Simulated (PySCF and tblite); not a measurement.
NMR shielding calculation of C4H3F3O2

The run: NMR shielding calculation of C4H3F3O2. Method and program: classical Langevin dynamics with tight binding, DFT properties averaged over frames, one trajectory a temperature from the lowest conformer (PySCF and tblite 2.14.0 and 0.8.0).

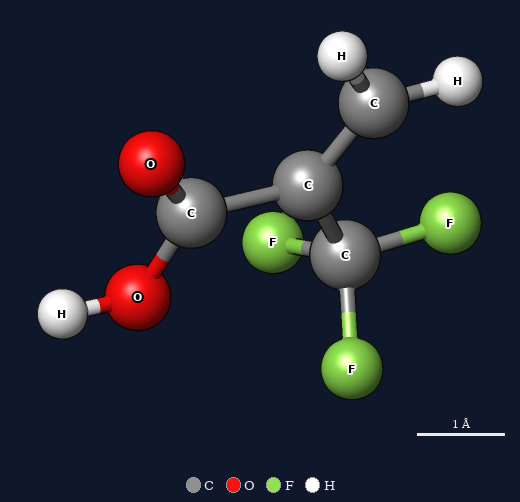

Figure 1. The input geometry (ball-and-stick view, seen at a tilt). Bond lengths as drawn: C–C 1.33 to 1.51 Å, C–F 1.34 Å, C–H 1.08 Å, C–O 1.20 to 1.33 Å and H–O 0.97 Å.

**Input file**
```
{"job": {"temperatures": [150, 300, 600], "dt": 1.5, "steps": 8000, "equilibration": 400, "friction": 0.005, "h_mass": 4.0, "jobs": [{"kind": "nmr", "xc": "KT2", "basis": "pcSseg-1", "pop": false}], "kind": "thermal"}, "charge": 0, "multiplicity": 1}
C     -0.723283     1.494142     0.396001
C     -0.179468     0.326248     0.074441
C      1.265185     0.055437     0.350882
O      2.000554     0.851678     0.866900
O      1.636554    -1.159275    -0.037795
C     -0.970598    -0.780142    -0.579194
F     -0.482147    -1.116871    -1.780378
F     -2.250537    -0.429535    -0.778167
F     -0.997663    -1.895999     0.161578
H     -0.109624     2.248551     0.860416
H     -1.759590     1.719781     0.210448
H      2.575410    -1.316760     0.150759
```

The first line tells a small driver script what to run in PySCF and tblite; the rest is the geometry in Å.

Launch command:
```bash
OMP_NUM_THREADS=1 python <driver script> task.json out
```

**The program's output**
```
150 K: converged  <T> = 149 K  <V> = 4.50 +- 0.09 kcal/mol (harmonic 4.47)  hops [0, 0, 0]
  <sigma> by class: 53.02(1.90) 55.10(0.73) 30.93(0.86) -55.38(4.09) 122.91(3.67) 55.80(0.86) 235.15(2.43) 24.57(0.12) 25.07(0.20) 24.89(0.17)
300 K: converged  <T> = 308 K  <V> = 9.70 +- 0.11 kcal/mol (harmonic 8.94)  hops [0, 0, 1]
  <sigma> by class: 57.72(1.61) 52.21(1.13) 32.35(1.33) -53.25(7.72) 117.11(8.45) 55.05(1.06) 236.44(2.34) 24.93(0.16) 24.89(0.14) 25.20(0.27)
600 K: converged  <T> = 618 K  <V> = 19.49 +- 0.92 kcal/mol (harmonic 17.88)  hops [0, 0, 2]
  <sigma> by class: 56.44(2.05) 53.05(1.92) 29.06(2.69) -60.17(14.43) 133.47(9.86) 55.93(1.67) 227.03(6.84) 24.41(0.25) 25.16(0.20) 25.67(0.32)
```

**Summary**

```tsv
quantity	value
outcome	converged
hardware	1 CPU thread, shared host
wall time	15 min
peak memory	0.68 GiB
```

Hardware: one thread of Intel Xeon at 2.8 GHz. The machine was shared with other jobs.
